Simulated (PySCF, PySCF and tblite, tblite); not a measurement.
# C₆H₆: conformers and averaged spectra

Which conformers does C₆H₆ (`C#CCCC#C`) populate, and what do their averaged NMR parameters look like?

Computed with tblite 0.8.0 (tight binding) and PySCF 2.14.0 (DFT, with response routines of our own); each step states its level. Atoms count from 0 throughout.

### Step 1. The starting structure

12 atoms, charge 0, multiplicity 1; geometry from: MMFF94s geometry.

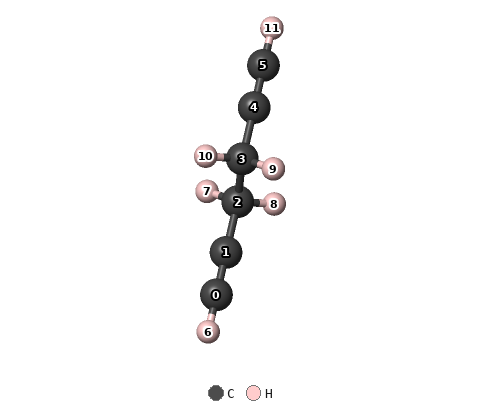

The starting geometry (carbon dark grey, hydrogen pink), atoms numbered.

### Step 2. GFN2-xTB relaxation, conformer 1

Job settings and geometry (Å):

```
{"job": {"xc": "GFN2-xTB", "basis": "xTB", "kind": "relax"}, "charge": 0, "multiplicity": 1}
C      3.003100     0.074000     0.667700
C      1.855700     0.286600     0.320900
C      0.481700     0.534500    -0.082700
C     -0.474200    -0.531000     0.435100
C     -1.862700    -0.284200     0.034300
C     -3.000500    -0.077900    -0.313700
H      4.002300    -0.100500     0.963800
H      0.427600     0.581100    -1.177000
H      0.163500     1.521500     0.277900
H     -0.426600    -0.578000     1.543300
H     -0.162500    -1.526900     0.079100
H     -4.006300     0.100100    -0.608200
```

Command:

```console
$ OMP_NUM_THREADS=1 python ens_run.py task.json out
```

One launch serves the whole session.

Standard output:

```text
step      E/eV     max force
  0    -428.69247    1.975
  1    -428.61563    5.478
  2    -428.73347    0.321
  3    -428.73768    0.493
  4    -428.74396    0.598
  5    -428.74869    0.193
  6    -428.75013    0.131
  7    -428.75068    0.049
  8    -428.75089    0.040
  9    -428.75109    0.037
 10    -428.75109    0.037
 11    -428.75113    0.108
 12    -428.75132    0.056
 13    -428.75167    0.064
 14    -428.75188    0.074
 15    -428.75215    0.139
 16    -428.75236    0.164
 17    -428.75265    0.065
 18    -428.75301    0.071
 19    -428.75328    0.092
 20    -428.75353    0.060
 21    -428.75364    0.020
 22    -428.75367    0.013
 23    -428.75368    0.012
 24    -428.75369    0.006
 25    -428.75369    0.006
 26    -428.75370    0.008
 27    -428.75370    0.007
 28    -428.75370    0.003
```

The energy fell by 0.061 eV, and the atoms moved 0.04 Å (root mean square).

GFN2-xTB relaxation, conformer 2:

Job settings and geometry (Å):

```
{"job": {"xc": "GFN2-xTB", "basis": "xTB", "kind": "relax"}, "charge": 0, "multiplicity": 1}
C      2.522600     0.497500     0.175300
C      1.558300    -0.069400    -0.290000
C      0.408500    -0.782700    -0.841300
C     -0.806400    -0.753900     0.087900
C     -1.435000     0.566800     0.187000
C     -1.953700     1.650500     0.247600
H      3.356100     1.016700     0.577800
H      0.688200    -1.817100    -1.029000
H      0.139700    -0.343800    -1.813200
H     -0.518000    -1.097900     1.103400
H     -1.553700    -1.477700    -0.275500
H     -2.405500     2.610500     0.316100
```

Standard output:

```text
step      E/eV     max force
  0    -428.67833    1.236
  1    -428.66676    3.166
  2    -428.70905    0.243
  3    -428.71349    0.221
  4    -428.71925    0.626
  5    -428.71840    0.864
  6    -428.72271    0.112
  7    -428.72327    0.056
  8    -428.72394    0.075
  9    -428.72412    0.042
 10    -428.72429    0.032
 11    -428.72429    0.032
 12    -428.72436    0.033
 13    -428.72458    0.078
 14    -428.72472    0.032
 15    -428.72483    0.058
 16    -428.72511    0.098
 17    -428.72531    0.108
 18    -428.72543    0.176
 19    -428.72570    0.047
 20    -428.72604    0.086
 21    -428.72648    0.128
 22    -428.72694    0.115
 23    -428.72722    0.048
 24    -428.72738    0.039
 25    -428.72756    0.062
 26    -428.72781    0.081
 27    -428.72807    0.067
 28    -428.72822    0.026
 29    -428.72827    0.016
 30    -428.72830    0.018
 31    -428.72834    0.022
 32    -428.72840    0.025
 33    -428.72847    0.021
 34    -428.72852    0.021
 35    -428.72856    0.021
 36    -428.72860    0.020
 37    -428.72864    0.019
 38    -428.72867    0.013
 39    -428.72869    0.012
 40    -428.72871    0.013
 41    -428.72874    0.017
 42    -428.72878    0.020
 43    -428.72883    0.023
 44    -428.72889    0.029
 45    -428.72897    0.032
 46    -428.72911    0.039
 47    -428.72937    0.057
 48    -428.72971    0.060
 49    -428.72995    0.034
 50    -428.73005    0.021
 51    -428.73010    0.019
 52    -428.73015    0.019
 53    -428.73020    0.019
 54    -428.73024    0.010
 55    -428.73025    0.006
 56    -428.73025    0.004
 57    -428.73025    0.004
```

Relaxing gained 0.052 eV and moved the atoms by 0.11 Å on average (rms).

### Step 3. DFT optimisation, start 1: PBE0-D3(BJ)/def2-SVP

Job settings and geometry (Å):

```
{"job": {"kind": "geom", "xc": "PBE0", "basis": "def2-SVP", "d3": "d3bj", "grid": 1, "maxiter": 40}, "charge": 0, "multiplicity": 1}
C      2.954843     0.069926     0.663013
C      1.835681     0.304387     0.310895
C      0.467011     0.548337    -0.092975
C     -0.466809    -0.547672     0.450470
C     -1.835447    -0.304419     0.045787
C     -2.954608    -0.070974    -0.307167
H      3.942518    -0.117851     0.961453
H      0.411034     0.570229    -1.185402
H      0.147053     1.524291     0.284092
H     -0.411480    -0.569331     1.542979
H     -0.146311    -1.523586     0.073613
H     -3.942287     0.115977    -0.606313
```

Standard output:

```text
step      E/eV     max force
  0     -6303.57072   1.2012
  1     -6303.63860   0.1421
  2     -6303.63940   0.0392
  3     -6303.63947   0.0242
```

It took 14 s on 1 thread of Arm Neoverse V2, shared host; peak memory 0.44 GiB.

Relaxing gained 0.069 eV and moved the atoms by 0.04 Å on average (rms).

### Step 4. DFT optimisation, start 2: PBE0-D3(BJ)/def2-SVP

Job settings and geometry (Å):

```
{"job": {"kind": "geom", "xc": "PBE0", "basis": "def2-SVP", "d3": "d3bj", "grid": 1, "maxiter": 40}, "charge": 0, "multiplicity": 1}
C      2.396166     0.573755     0.181384
C      1.498402    -0.049500    -0.304814
C      0.398078    -0.814145    -0.854907
C     -0.820316    -0.794149     0.085145
C     -1.371309     0.540422     0.201351
C     -1.811963     1.650647     0.265886
H      3.187534     1.125801     0.591947
H      0.723159    -1.848370    -1.004684
H      0.120620    -0.394027    -1.826141
H     -0.525062    -1.146592     1.077883
H     -1.591197    -1.465500    -0.305940
H     -2.202912     2.620971     0.338925
```

Standard output:

```text
step      E/eV     max force
  0     -6303.52995   1.2215
  1     -6303.60159   0.0985
  2     -6303.60230   0.0570
  3     -6303.60242   0.0187
```

It took 15 s on 1 thread of Arm Neoverse V2, shared host; peak memory 0.45 GiB.

The energy fell by 0.072 eV, and the atoms moved 0.07 Å (root mean square).

### Step 5. Shieldings, conformer 1: PBE0/pcSseg-1

Job settings and geometry (Å):

```
{"job": {"xc": "PBE0", "basis": "pcSseg-1", "kind": "nmr", "pop": true}, "charge": 0, "multiplicity": 1}
C      3.000169     0.078034     0.666315
C      1.860369     0.296659     0.320816
C      0.482688     0.538244    -0.084222
C     -0.482485    -0.538405     0.440917
C     -1.860185    -0.296788     0.035964
C     -2.999963    -0.078051    -0.309530
H      4.012810    -0.110012     0.970437
H      0.422099     0.578529    -1.184096
H      0.158564     1.527747     0.277508
H     -0.421848    -0.578724     1.540792
H     -0.158397    -1.527902     0.079146
H     -4.012623     0.109984    -0.613601
```

Standard output:

```text
coarse grid: 10240 points
cycle   1  E = -231.7044991916  dE =  6.871e-01  |g| = 4.039e-01  |ddm| = 3.524e+00
cycle   2  E = -231.7178333536  dE = -1.333e-02  |g| = 3.367e-01  |ddm| = 1.112e+00
cycle   3  E = -231.7459305592  dE = -2.810e-02  |g| = 8.986e-02  |ddm| = 4.321e-01
cycle   4  E = -231.7474409832  dE = -1.510e-03  |g| = 4.837e-02  |ddm| = 9.108e-02
cycle   5  E = -231.7480272432  dE = -5.863e-04  |g| = 5.236e-03  |ddm| = 3.274e-02
cycle   6  E = -231.7480327763  dE = -5.533e-06  |g| = 2.023e-03  |ddm| = 6.017e-03
final grid: 99480 points
cycle   7  E = -231.7875731833  dE = -2.541e-05  |g| = 4.464e-03  |ddm| = 4.378e-02
cycle   8  E = -231.7875695708  dE =  3.613e-06  |g| = 5.895e-03  |ddm| = 9.825e-03
cycle   9  E = -231.7875776635  dE = -8.093e-06  |g| = 2.234e-03  |ddm| = 5.182e-03
cycle  10  E = -231.7875789137  dE = -1.250e-06  |g| = 1.157e-04  |ddm| = 1.651e-03
cycle  11  E = -231.7875789163  dE = -2.581e-09  |g| = 5.195e-05  |ddm| = 1.313e-04
cycle  12  E = -231.7875789169  dE = -6.079e-10  |g| = 1.134e-05  |ddm| = 6.032e-05
converged SCF energy = -231.7875789169

GIAO shielding tensors (ppm)
atom      isotropic    diamagn.    paramagn.     s11        s22        s33       span
  0 C      108.704     257.715    -149.011     36.253     37.479    252.380    216.127
  1 C       99.001     258.926    -159.925     -1.928      2.547    296.385    298.313
  2 C      163.365     247.818     -84.453    146.141    162.187    181.768     35.627
  3 C      163.366     247.947     -84.581    146.141    162.189    181.767     35.626
  4 C       99.001     258.976    -159.974     -1.928      2.547    296.385    298.313
  5 C      108.704     257.816    -149.112     36.253     37.479    252.380    216.127
  6 H       29.407      32.441      -3.034     24.384     24.408     39.430     15.046
  7 H       28.944      27.858       1.086     23.855     29.140     33.835      9.979
  8 H       28.946      27.356       1.590     23.858     29.142     33.838      9.980
  9 H       28.944      27.114       1.830     23.855     29.141     33.835      9.980
 10 H       28.946      27.607       1.339     23.858     29.142     33.839      9.981
 11 H       29.407      32.470      -3.063     24.384     24.408     39.430     15.046
```

It took 8.3 s on 1 thread of Arm Neoverse V2, shared host; peak memory 0.65 GiB.

This run: HOMO -7.76 eV, LUMO 0.78 eV; dipole 0.00 D.

### Step 6. Single-point energy, conformer 1: PBE0/def2-TZVP

Changed since step 5:

```diff
@@ -1,2 +1,2 @@
-{"job": {"xc": "PBE0", "basis": "pcSseg-1", "kind": "nmr", "pop": true}, "charge": 0, "multiplicity": 1}
+{"job": {"xc": "PBE0", "basis": "def2-TZVP", "kind": "sp"}, "charge": 0, "multiplicity": 1}
 C      3.000169     0.078034     0.666315
```

Standard output:

```text
coarse grid: 10240 points
cycle   1  E = -231.8604701764  dE =  6.796e-01  |g| = 4.374e-01  |ddm| = 3.998e+00
cycle   2  E = -231.8714523400  dE = -1.098e-02  |g| = 3.770e-01  |ddm| = 1.807e+00
cycle   3  E = -231.9076703352  dE = -3.622e-02  |g| = 8.324e-02  |ddm| = 1.240e+00
cycle   4  E = -231.9084317154  dE = -7.614e-04  |g| = 6.362e-02  |ddm| = 8.613e-02
cycle   5  E = -231.9094502516  dE = -1.019e-03  |g| = 6.736e-03  |ddm| = 4.634e-02
cycle   6  E = -231.9094593548  dE = -9.103e-06  |g| = 2.242e-03  |ddm| = 9.480e-03
final grid: 99480 points
cycle   7  E = -231.8975357776  dE = -4.605e-05  |g| = 4.862e-03  |ddm| = 1.444e-01
cycle   8  E = -231.8975321094  dE =  3.668e-06  |g| = 6.071e-03  |ddm| = 2.037e-02
cycle   9  E = -231.8975403764  dE = -8.267e-06  |g| = 2.493e-03  |ddm| = 8.404e-03
cycle  10  E = -231.8975419200  dE = -1.544e-06  |g| = 1.875e-04  |ddm| = 2.018e-03
cycle  11  E = -231.8975419286  dE = -8.643e-09  |g| = 3.447e-05  |ddm| = 3.518e-04
cycle  12  E = -231.8975419289  dE = -2.576e-10  |g| = 1.117e-05  |ddm| = 6.541e-05
converged SCF energy = -231.8975419289
```

It took 7.5 s on 1 thread of Arm Neoverse V2, shared host; peak memory 0.88 GiB.

Key values: HOMO -7.73 eV, LUMO 0.67 eV; dipole 0.00 D.

### Step 7. Shieldings, conformer 2: PBE0/pcSseg-1

Job settings and geometry (Å):

```
{"job": {"xc": "PBE0", "basis": "pcSseg-1", "kind": "nmr", "pop": false}, "charge": 0, "multiplicity": 1}
C      2.476283     0.560805     0.160088
C      1.544979    -0.061653    -0.298785
C      0.416115    -0.812523    -0.830911
C     -0.831302    -0.771115     0.068969
C     -1.415007     0.557103     0.196986
C     -1.891907     1.665943     0.288095
H      3.301656     1.116547     0.563914
H      0.715584    -1.864706    -0.969006
H      0.157944    -0.426501    -1.830576
H     -0.572727    -1.155379     1.069220
H     -1.586897    -1.459094    -0.345298
H     -2.313521     2.649884     0.373340
```

Standard output:

```text
coarse grid: 10240 points
cycle   1  E = -231.7007518700  dE =  6.911e-01  |g| = 4.141e-01  |ddm| = 3.405e+00
cycle   2  E = -231.7121876104  dE = -1.144e-02  |g| = 3.583e-01  |ddm| = 1.026e+00
cycle   3  E = -231.7450603574  dE = -3.287e-02  |g| = 8.685e-02  |ddm| = 4.286e-01
cycle   4  E = -231.7462687620  dE = -1.208e-03  |g| = 5.573e-02  |ddm| = 9.515e-02
cycle   5  E = -231.7470344888  dE = -7.657e-04  |g| = 6.505e-03  |ddm| = 3.977e-02
cycle   6  E = -231.7470435068  dE = -9.018e-06  |g| = 2.207e-03  |ddm| = 8.635e-03
final grid: 99480 points
cycle   7  E = -231.7861053352  dE = -2.420e-05  |g| = 4.592e-03  |ddm| = 3.770e-02
cycle   8  E = -231.7861009453  dE =  4.390e-06  |g| = 6.272e-03  |ddm| = 1.082e-02
cycle   9  E = -231.7861099988  dE = -9.054e-06  |g| = 2.311e-03  |ddm| = 5.903e-03
cycle  10  E = -231.7861113363  dE = -1.338e-06  |g| = 1.232e-04  |ddm| = 1.671e-03
cycle  11  E = -231.7861113399  dE = -3.557e-09  |g| = 3.490e-05  |ddm| = 1.659e-04
cycle  12  E = -231.7861113400  dE = -9.157e-11  |g| = 2.902e-05  |ddm| = 4.537e-05
converged SCF energy = -231.7861113400

GIAO shielding tensors (ppm)
atom      isotropic    diamagn.    paramagn.     s11        s22        s33       span
  0 C      108.405     258.236    -149.831     33.485     37.728    254.001    220.516
  1 C       99.010     262.773    -163.763     -1.685      4.714    294.000    295.686
  2 C      163.636     246.583     -82.947    152.785    163.983    174.141     21.356
  3 C      163.641     246.365     -82.724    152.790    163.987    174.147     21.357
  4 C       99.014     262.818    -163.804     -1.678      4.722    293.999    295.677
  5 C      108.405     258.157    -149.752     33.483     37.733    253.999    220.516
  6 H       29.377      33.021      -3.644     24.216     24.463     39.452     15.237
  7 H       29.097      26.855       2.241     23.567     28.079     35.643     12.076
  8 H       28.955      27.554       1.401     24.531     27.852     34.483      9.952
  9 H       28.955      27.970       0.985     24.531     27.851     34.482      9.952
 10 H       29.098      26.846       2.252     23.569     28.079     35.645     12.076
 11 H       29.377      33.001      -3.624     24.216     24.463     39.452     15.236
```

It took 7.5 s on 1 thread of Arm Neoverse V2, shared host; peak memory 0.65 GiB.

This run: HOMO -7.65 eV, LUMO 0.80 eV; dipole 0.85 D.

(Continued in part 2 of 2.)
